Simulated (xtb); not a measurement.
# C3H5O2 (SMILES CCO[C]=O): GFN0-xTB

What is the vertical doublet–quartet gap of C3H5O2 at GFN0-xTB? 

Program for the calculation: xtb 6.7.1.

10 further runs of the same task are left out: 10 set aside as unsound or not needed.

## (1) The molecule

The species is C3H5O2 (10 atoms), meant as a doublet with charge 0. SMILES: `CCO[C]=O`. The coordinates come from a GFN2-xTB relaxation. This is one conformer, not always the lowest.

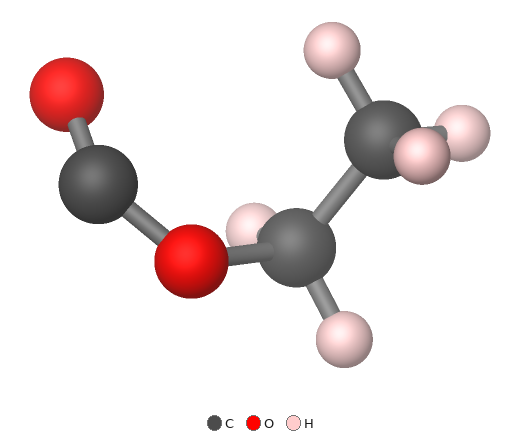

Viewed from a chosen angle; carbon dark grey, oxygen red, hydrogen pink.

## (2) Energy and gradient at GFN0-xTB

start.xyz

```xyz
10

C      0.15631    -0.86452     0.72586
C      0.33061     0.58779     0.33445
O      0.54636     0.71216    -1.12503
C     -0.43094     0.60184    -1.93290
O     -1.61126     0.42019    -1.84190
H      1.02737    -1.44421     0.43028
H      0.03177    -0.93834     1.80337
H     -0.72506    -1.28151     0.24361
H     -0.55173     1.17878     0.59051
H      1.22657     1.02783     0.77176
```

The run is started by

```bash
$ xtb start.xyz -u 1 --grad --json --gfn 0 -P 1 > start.out 2> xtb.err
```

Output:

```text
* xtb version 6.7.1
[...]
          :  # basis functions                  30          :
[...]
          :  # electrons                        29          :
[...]
 Zeroth order Hamiltonian       ...        0 min,  0.000 sec ( 14.681%)
[...]
         ::                     SUMMARY                     ::
         :::::::::::::::::::::::::::::::::::::::::::::::::::::
         :: total energy             -15.601053261819 Eh    ::
         :: gradient norm              0.027381510989 Eh/a0 ::
         :: HOMO-LUMO gap              2.525405226854 eV    ::
         ::.................................................::
         :: H0 energy                -15.675734558041 Eh    ::
         :: repulsion energy           0.168192799963 Eh    ::
         :: electrostat energy        -0.053967034848 Eh    ::
         :: -> Gsolv                   0.000000000000 Eh    ::
         ::    -> Gsasa                0.000000000000 Eh    ::
         ::    -> Gshift               0.000000000000 Eh    ::
         :: dispersion energy         -0.002169215648 Eh    ::
         :: short-range corr.         -0.037375253245 Eh    ::
         :: add. restraining           0.000000000000 Eh    ::
         :: total charge               0.000000000000 e     ::
         :::::::::::::::::::::::::::::::::::::::::::::::::::::
[...]
        15        1.0000           -0.3197013              -8.6995 (HOMO)
        16                         -0.2268944              -6.1741 (LUMO)
[...]
     #   Z          covCN         q      C6AA      α(0)
     1   6          3.751    -0.428    33.569     8.362
     2   6          3.682     0.126    20.931     6.626
     3   8          1.695    -0.384    20.356     6.104
     4   6          1.729     0.483    21.641     7.518
     5   8          0.856    -0.502    23.745     6.539
     6   1          0.925     0.176     1.230     1.735
     7   1          0.925     0.149     1.397     1.848
     8   1          0.925     0.199     1.105     1.644
     9   1          0.924     0.097     1.814     2.106
    10   1          0.925     0.083     1.944     2.180
[...]
     #   Z sym  total        # sym  WBO       # sym  WBO       # sym  WBO
 ---------------------------------------------------------------------------
     1   6      3.980 --     2      1.029     6      0.980     8      0.980
                             7      0.976
     2   6      3.951 --     1      1.029     9      0.979    10      0.978
                             3      0.863
     3   8      2.552 --     4      1.421     2      0.863     5      0.227
     4   6      3.437 --     5      1.928     3      1.421
     5   8      2.209 --     4      1.928     3      0.227
     6   1      0.987 --     1      0.980
     7   1      0.982 --     1      0.976
     8   1      0.987 --     1      0.980
     9   1      0.988 --     2      0.979
    10   1      1.002 --     2      0.978
 ---------------------------------------------------------------------------
[...]
          | TOTAL ENERGY              -15.601053261819 Eh   |
          | GRADIENT NORM               0.027381510989 Eh/α |
          | HOMO-LUMO GAP               2.525405226854 eV   |
           -------------------------------------------------
[...]
```

Standard error:

```text
normal termination of xtb
```

It took 0.03 s on 1 thread of Arm Neoverse N1, shared host.

## (3) The quartet at the same level

start.xyz

```xyz
10

C      0.156310    -0.864520     0.725860
C      0.330610     0.587790     0.334450
O      0.546360     0.712160    -1.125030
C     -0.430940     0.601840    -1.932900
O     -1.611260     0.420190    -1.841900
H      1.027370    -1.444210     0.430280
H      0.031770    -0.938340     1.803370
H     -0.725060    -1.281510     0.243610
H     -0.551730     1.178780     0.590510
H      1.226570     1.027830     0.771760
```

The run is started by

```bash
$ xtb start.xyz --grad --gfn 0 -u 3 | tee out.txt
```

Output, cut to the lines that bear on the results:

```text
* xtb version 6.7.1
[...]
          :  # basis functions                  30          :
[...]
          :  # electrons                        29          :
[...]
 Zeroth order Hamiltonian       ...        0 min,  0.000 sec ( 14.731%)
[...]
         ::                     SUMMARY                     ::
         :::::::::::::::::::::::::::::::::::::::::::::::::::::
         :: total energy             -15.405739425049 Eh    ::
         :: gradient norm              0.227185756754 Eh/a0 ::
         :: HOMO-LUMO gap              1.967840646389 eV    ::
         ::.................................................::
         :: H0 energy                -15.480420721272 Eh    ::
         :: repulsion energy           0.168192799963 Eh    ::
         :: electrostat energy        -0.053967034848 Eh    ::
         :: -> Gsolv                   0.000000000000 Eh    ::
         ::    -> Gsasa                0.000000000000 Eh    ::
         ::    -> Gshift               0.000000000000 Eh    ::
         :: dispersion energy         -0.002169215648 Eh    ::
         :: short-range corr.         -0.037375253245 Eh    ::
         :: add. restraining           0.000000000000 Eh    ::
         :: total charge               0.000000000000 e     ::
         :::::::::::::::::::::::::::::::::::::::::::::::::::::
[...]
        16        1.0000           -0.2268944              -6.1741 (HOMO)
        17                         -0.1545776              -4.2063 (LUMO)
[...]
          | TOTAL ENERGY              -15.405739425049 Eh   |
          | GRADIENT NORM               0.227185756754 Eh/α |
          | HOMO-LUMO GAP               1.967840646389 eV   |
           -------------------------------------------------
[...]
```

Standard error:

```text
normal termination of xtb
```

Run time: 0.03 s. Hardware: 1 thread of Arm Neoverse N1, shared host.

## (4) Outcome

Level: GFN0-xTB.

```
                                        quantity         value
                           doublet: total energy  -15.60105 Eh
                          doublet: dipole moment        3.04 D
            doublet: HOMO energy (partly filled)      -8.70 eV
                            doublet: LUMO energy      -6.17 eV
                      doublet: dispersion energy  -5.70 kJ/mol
               doublet: largest force on an atom    1.136 eV/Å
         doublet: mean polarisability (D4 model)    44.7 bohr³
                           quartet: total energy  -15.40574 Eh
                          quartet: dipole moment        5.76 D
            quartet: HOMO energy (partly filled)      -6.17 eV
                            quartet: LUMO energy      -4.21 eV
                      quartet: dispersion energy  -5.70 kJ/mol
               quartet: largest force on an atom    7.507 eV/Å
         quartet: mean polarisability (D4 model)    44.7 bohr³
vertical energy of the quartet above the doublet      5.315 eV
```

The method runs without spin polarisation, so open shells lack the exchange term that lowers high spin: such gaps come out too high and can have the wrong sign. The largest force (doublet) is 1.14 eV/Å: the shape isn't a stationary point for this species at this level. At this shape the quartet lies 5.31 eV (123 kcal/mol) above the doublet.
